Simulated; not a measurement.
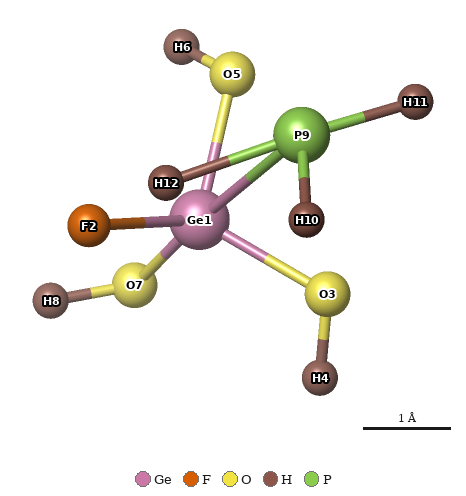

*The structure as given in the input (ball-and-stick view, seen at an oblique angle; atoms are numbered from 1 in the order of the input). Sticks mark near contacts.*

## GePH6O3F: geometry relaxation (part 1 of 2)

System: GePH6O3F.
Method: RKS PBE0/def2-SVP.

The input holds or restrains some coordinates. It belongs to a series of runs on one base structure; here: pulled along the bonds that form and break, towards end A. Figures and captions count atoms from 1; the log counts them from 0 in places.

### The program's output
```
The last accepted step is kept in [file] (removed where the run ends without a failure and the disk answers)
Engine: dft, x86_64-unknown-linux-gnu
Functional definition: PBE0
  parameter a = 0.25
  parameter kappa = 0.804
  parameter beta = 0.06672455060314922
  exchange = (1 - a)*pbe_x(kappa = kappa, mu = beta*pi^2/3) + a*exact_x
  correlation = pbe_c(beta = beta)
1398 factors; integrals over basis functions are off by at most 3.3e-4 eV
mean field evaluation 1: about -74712.9062 eV, gradient 8.0e1 eV
mean field evaluation 2: about -74692.2288 eV, gradient 1.3e2 eV
mean field evaluation 4: about -74723.8603 eV, gradient 7.2e0 eV
mean field evaluation 8: about -74723.9700 eV, gradient 3.5e-1 eV
mean field evaluation 16: about -74723.9703 eV, gradient 2.8e-4 eV
mean field -74723.97034588 eV, -2746.0552604849 hartree, gradient 5.3e-5 eV, S^2 0.000000; 0 other end points of the search recorded, 0 dependent functions left out
the calculation of the forces begins
reference -74723.97037342 eV, -2746.0552614971 hartree; 43, 43 occupied and 93, 93 virtual orbitals, 1398 factors
relax step   1: F+E_penalty+E_count = -74723.97034588 eV  Δ(F+E_penalty+E_count) = +0.000e0 eV  max|allowed force component| = 4.074e0 eV/Å  E_restraint = 27.67638832 eV  max|allowed force component, restraints' pulls added| = 2.752e1 eV/Å  Δτ_max = 0.0000 Å  (30 SCF iters, accepted)
  distance Ge 0 - P 8 = 2.5700 Å
  distance H 11 - F 1 = 1.1995 Å
  distance Ge 0 - F 1 = 2.0300 Å
  distance H 11 - P 8 = 1.6753 Å
these checks for a lower state are left out or cut short: starts, cluster_reference, orbital_swaps, neighbouring_geometries, increment
1398 factors; integrals over basis functions are off by at most 5.5e-4 eV
mean field -74724.64004805 eV, -2746.0798715857 hartree, gradient 1.3e-5 eV, S^2 0.000000; 0 other end points of the search recorded, 0 dependent functions left out
[... from here on the field's lines of each further geometry are left out, up to the last ...]
relax step   2: F+E_penalty+E_count = -74724.64004805 eV  Δ(F+E_penalty+E_count) = -6.697e-1 eV  max|allowed force component| = 3.672e0 eV/Å  E_restraint = 13.68043835 eV  max|allowed force component, restraints' pulls added| = 2.048e1 eV/Å  Δτ_max = 0.1949 Å  (38 SCF iters, accepted)
relax step   3: F+E_penalty+E_count = -74725.77223401 eV  Δ(F+E_penalty+E_count) = -1.132e0 eV  max|allowed force component| = 5.070e0 eV/Å  E_restraint = 3.81787677 eV  max|allowed force component, restraints' pulls added| = 1.028e1 eV/Å  Δτ_max = 0.1943 Å  (36 SCF iters, accepted)
relax step   4: F+E_penalty+E_count = -74726.88081255 eV  Δ(F+E_penalty+E_count) = -1.109e0 eV  max|allowed force component| = 4.450e0 eV/Å  E_restraint = 0.55542783 eV  max|allowed force component, restraints' pulls added| = 4.950e0 eV/Å  Δτ_max = 0.1949 Å  (31 SCF iters, accepted)
relax step   5: F+E_penalty+E_count = -74728.03104401 eV  Δ(F+E_penalty+E_count) = -1.150e0 eV  max|allowed force component| = 1.718e0 eV/Å  E_restraint = 0.04573774 eV  max|allowed force component, restraints' pulls added| = 2.163e0 eV/Å  Δτ_max = 0.1948 Å  (30 SCF iters, accepted)
relax step   6: F+E_penalty+E_count = -74728.34167755 eV  Δ(F+E_penalty+E_count) = -3.106e-1 eV  max|allowed force component| = 1.052e0 eV/Å  E_restraint = 0.02077649 eV  max|allowed force component, restraints' pulls added| = 7.750e-1 eV/Å  Δτ_max = 0.2000 Å  (30 SCF iters, accepted)
relax step   7: F+E_penalty+E_count = -74728.37575319 eV  Δ(F+E_penalty+E_count) = -3.408e-2 eV  max|allowed force component| = 9.472e-1 eV/Å  E_restraint = 0.01606941 eV  max|allowed force component, restraints' pulls added| = 5.052e-1 eV/Å  Δτ_max = 0.2000 Å  (28 SCF iters, accepted)
relax step   8: F+E_penalty+E_count = -74728.38083162 eV  Δ(F+E_penalty+E_count) = -5.078e-3 eV  max|allowed force component| = 1.243e0 eV/Å  E_restraint = 0.01413931 eV  max|allowed force component, restraints' pulls added| = 5.500e-1 eV/Å  Δτ_max = 0.2000 Å  (28 SCF iters, accepted)
relax step   9: F+E_penalty+E_count = -74728.39953689 eV  Δ(F+E_penalty+E_count) = -1.871e-2 eV  max|allowed force component| = 8.509e-1 eV/Å  E_restraint = 0.01786689 eV  max|allowed force component, restraints' pulls added| = 2.300e-1 eV/Å  Δτ_max = 0.0761 Å  (29 SCF iters, accepted)
the calculation of the forces begins
reference -74728.39898125 eV, -2746.2180098328 hartree; 43, 43 occupied and 93, 93 virtual orbitals, 1398 factors
relax step  10: F+E_penalty+E_count = -74728.39895472 eV  Δ(F+E_penalty+E_count) = +5.822e-4 eV  max|allowed force component| = 9.877e-1 eV/Å  E_restraint = 0.01508551 eV  max|allowed force component, restraints' pulls added| = 2.539e-2 eV/Å  Δτ_max = 0.0789 Å  (29 SCF iters, accepted)
  distance Ge 0 - P 8 = 3.4840 Å
  distance H 11 - F 1 = 2.1252 Å
  distance Ge 0 - F 1 = 1.7079 Å
  distance H 11 - P 8 = 1.4217 Å
1398 factors; integrals over basis functions are off by at most 6.9e-4 eV
mean field evaluation 96: about -74728.3990 eV, gradient 7.4e-3 eV
```

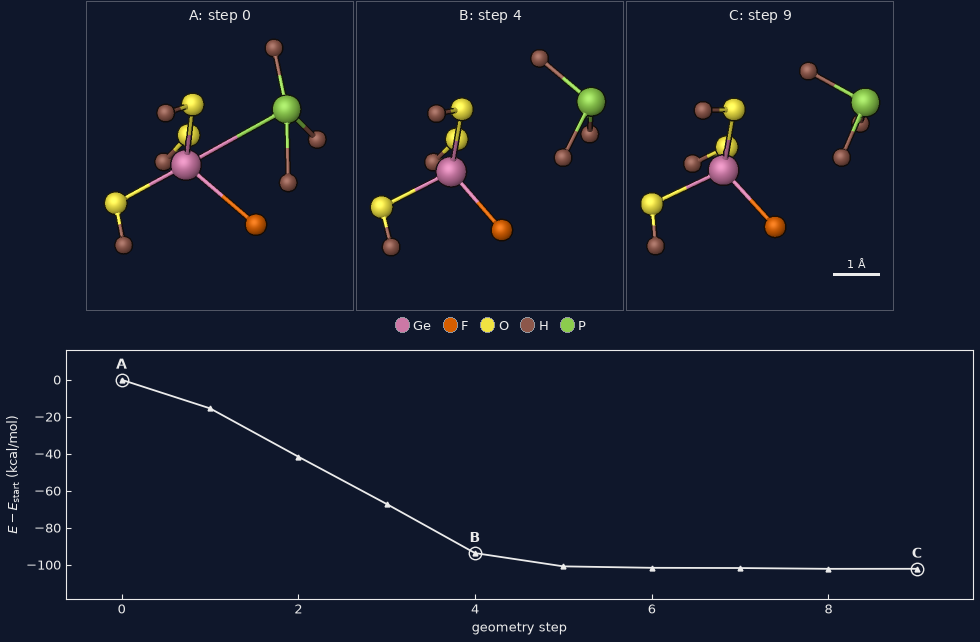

*Frames of the restrained relaxation (ball-and-stick view, seen at a tilt) above the curves, on which the letters mark them (the first geometry is step 0 here and step 1 in the log).*

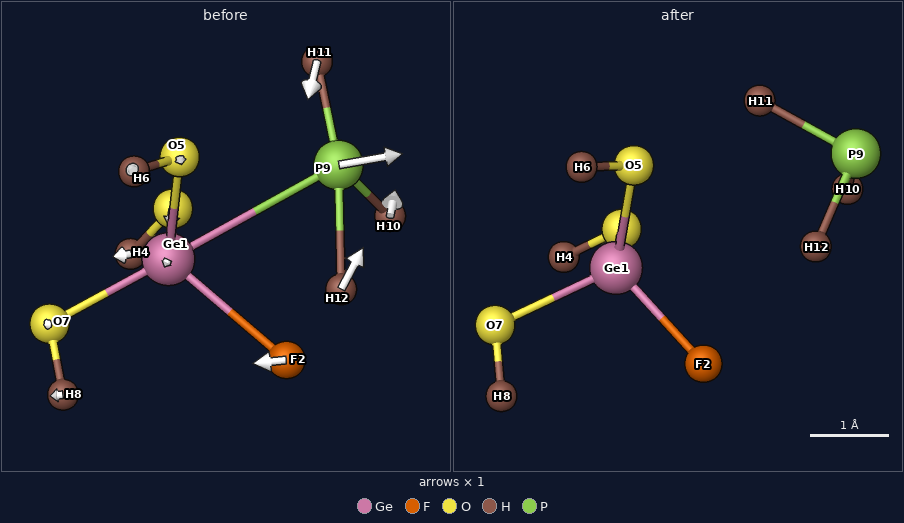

*Before (left) and after (right) the restrained relaxation, at one scale (ball-and-stick view, seen at a tilt). The white arrows give the displacements, at true length.*

After 9 geometry steps the energy has fallen by 102.1 kcal/mol. The largest force component goes from 4.1 to 0.99 eV/Å. P9 moves most after the best rigid fit: 0.86 Å. Largest moves by element: P 0.86 Å, H 0.63 Å, F 0.46 Å, O 0.27 Å, Ge 0.13 Å. Distances before and after: Ge1–P9 2.570 → 3.484 Å, Ge1–F2 2.030 → 1.708 Å, P9–H12 1.675 → 1.422 Å, O7–H8 1.010 → 0.965 Å. Bonds break: Ge1–P9 (2.57 → 3.48 Å). Among the angles that change: H11–P9–H12 170.0° → 95.6°, H10–P9–H12 75.5° → 93.6°, H10–P9–H11 109.4° → 93.8°. (Atoms are counted from 1 in the order of the input.)

```
mean field -74728.39895472 eV, -2746.2180088578 hartree, gradient 1.9e-5 eV, S^2 0.000000; 1 other end points of the search recorded, 0 dependent functions left out
the calculation of the forces begins
reference -74728.39898125 eV, -2746.2180098328 hartree; 43, 43 occupied and 93, 93 virtual orbitals, 1398 factors
Total energy: -74728.39898125 eV, -2746.2180098328 hartree
Atom 0 at    -0.037413    -0.117377     0.033233 Å, force    -0.104019    -0.238295    -0.987673 eV/Å
Atom 1 at    -0.195600    -0.279041     1.726098 Å, force    -0.141161    -0.197725     0.824551 eV/Å
Atom 2 at     1.637089    -0.230562    -0.449194 Å, force    -0.017365    -0.000770    -0.002608 eV/Å
Atom 3 at     1.811312    -1.095662    -0.841396 Å, force    -0.012425     0.002211     0.008626 eV/Å
Atom 4 at    -0.792974     1.360541    -0.512245 Å, force    -0.000371    -0.007211    -0.007086 eV/Å
Atom 5 at    -1.645754     1.167304    -0.921902 Å, force     0.007339    -0.007316     0.005363 eV/Å
Atom 6 at    -0.923084    -1.489574    -0.627449 Å, force     0.001623    -0.002677     0.001363 eV/Å
Atom 7 at    -1.311978    -2.038929     0.063517 Å, force     0.003928     0.001983    -0.006225 eV/Å
Atom 8 at     1.649308     2.635051     1.343771 Å, force     0.210337     0.373824     0.132603 eV/Å
Atom 9 at     2.804867     1.801265     1.388351 Å, force     0.008067    -0.019658    -0.005893 eV/Å
Atom 10 at     1.418814     2.404822    -0.040867 Å, force     0.004651     0.009751     0.010474 eV/Å
Atom 11 at     0.779512     1.607761     1.801483 Å, force     0.039397     0.085884     0.026504 eV/Å
Dipole moment:    -0.293437    -0.623038    -0.275532 e Å
```

### Trajectory as extended XYZ (Å, eV, eV/Å), 9 of the 10 frames kept, from step=1 to step=10
```
12
Properties=species:S:1:pos:R:3:forces:R:3 step=1 energy=-74723.97035
Ge    0.0000    0.0000    0.0000    1.7596   2.2065  -0.0932
F     0.0000    0.0000    2.0300   -0.0054  -0.3098   0.0143
O     1.6691    0.0000   -0.5894    0.7202  -4.0736  -1.1660
H     1.9855   -0.9521   -0.7061   -0.1704   1.2667  -0.3658
O    -0.8337    1.4443   -0.5894   -2.9615  -1.1371  -0.6713
H    -1.7915    1.2136   -0.8118    1.5985   0.6565   0.1372
O    -0.8337   -1.4443   -0.5894   -0.8743  -0.7230   2.4137
H    -1.2883   -1.9100    0.1830    0.7684   0.6969  -1.6066
P     1.3478    2.0326    0.8104   -0.0479   2.0185   2.7498
H     2.4401    1.5915    1.6033    0.9026   0.0703  -0.8277
H     1.8381    2.7536   -0.3104   -0.1375  -0.5156   0.2034
H     0.6607    0.9964    1.9332   -1.5523  -0.1563  -0.7876
12
Properties=species:S:1:pos:R:3:forces:R:3 step=2 energy=-74724.64005
Ge   -0.0538   -0.0858    0.0103    2.6740   3.6715   1.0999
F    -0.0677   -0.1052    1.9625   -0.6129  -1.0418  -1.6243
O     1.6522   -0.0307   -0.5902   -0.8469  -2.1566  -0.1444
H     1.9882   -0.9519   -0.7123   -0.1826   0.6629  -0.1290
O    -0.8464    1.4186   -0.5861   -1.0292  -1.4931   0.1165
H    -1.7873    1.2184   -0.8137    0.8820   0.3378   0.1309
O    -0.8518   -1.4713   -0.5853   -1.1702  -1.5601   0.9825
H    -1.2887   -1.9123    0.1771    0.1697  -0.0006  -0.8101
P     1.4146    2.1789    0.9204   -0.4134   1.8659   3.4220
H     2.4648    1.5892    1.6037    1.6316   0.1283  -0.4839
H     1.8403    2.7522   -0.3089   -0.3649  -1.2303  -0.1769
H     0.7298    1.1255    1.8861   -0.7373   0.8162  -2.3831
12
Properties=species:S:1:pos:R:3:forces:R:3 step=3 energy=-74725.77223
Ge   -0.0978   -0.1609    0.0380    3.2894   5.0703   0.8123
F    -0.1547   -0.2454    1.8638   -0.5060  -0.8241  -1.6955
O     1.6287   -0.0435   -0.5824   -1.6702  -1.1514   0.5032
H     1.9834   -0.9437   -0.7099   -0.1208   0.3167  -0.0106
O    -0.8439    1.3951   -0.5766   -0.0527  -1.7919   0.6102
H    -1.7771    1.2206   -0.8101    0.4940   0.1744   0.1075
O    -0.8690   -1.4972   -0.5828   -1.5030  -2.4416  -0.4441
H    -1.2926   -1.9198    0.1723   -0.3512  -0.6071  -0.1245
P     1.4808    2.3227    1.0331   -0.0666   2.6949   2.7484
H     2.4943    1.5916    1.5997    1.9772  -0.0221  -0.3473
H     1.8307    2.7238   -0.3148   -0.6125  -1.8094   0.0882
H     0.8111    1.2824    1.8331   -0.8776   0.3914  -2.2478
```

The PBE0/def2-SVP relaxation behind this (12 atoms in its input) needed 22 s (wall time) on 4 threads of Intel Xeon 6975P-C (Granite Rapids), with a peak memory of 0.4 GiB. The command was `dft run input.yaml --threads 4 --pin off --max-ram 5120MiB --backend cpu --events-out ev --progress --plain --runs-dir out`. The host was shared with other jobs. The program was a development build.
